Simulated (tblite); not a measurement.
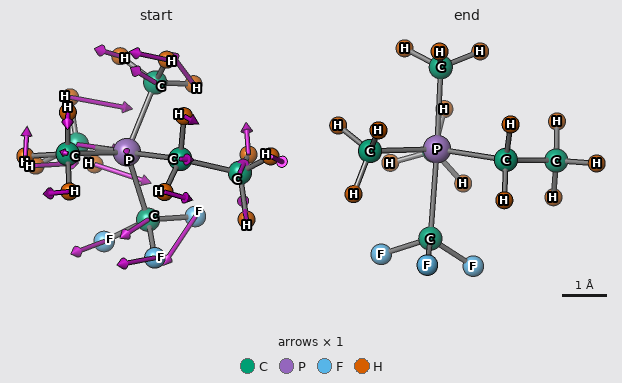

The structure of C₆H₁₄F₃P before (left) and after (right) a relaxation, at one scale. The purple arrows give the displacements, at their true length.

The picture is a ball-and-stick view, seen at a tilt.

These are results of GFN2-xTB geometry optimisation, gas phase (tblite), not measurements. 

Question: Summarise the run.

Answer: The largest move after the best rigid fit is that of an F atom, 1.62 Å. Largest moves by element: F 1.62 Å, H 1.59 Å, C 1.13 Å, P 0.13 Å. Some distances before and after: C–P 1.800 → 2.090 Å, C–P 1.800 → 1.905 Å, C–P 1.783 → 1.853 Å, C–H 1.129 → 1.086 Å. Among the angles between lasting bonds that change: C–P–C 175.1° → 120.9°, C–P–C 125.9° → 177.9°, C–P–C 116.9° → 87.0°. Among other motions, groups turn about C–P by about 40°, C–C by about 25°. After 181 geometry steps the energy has fallen by 243.0 kJ/mol.
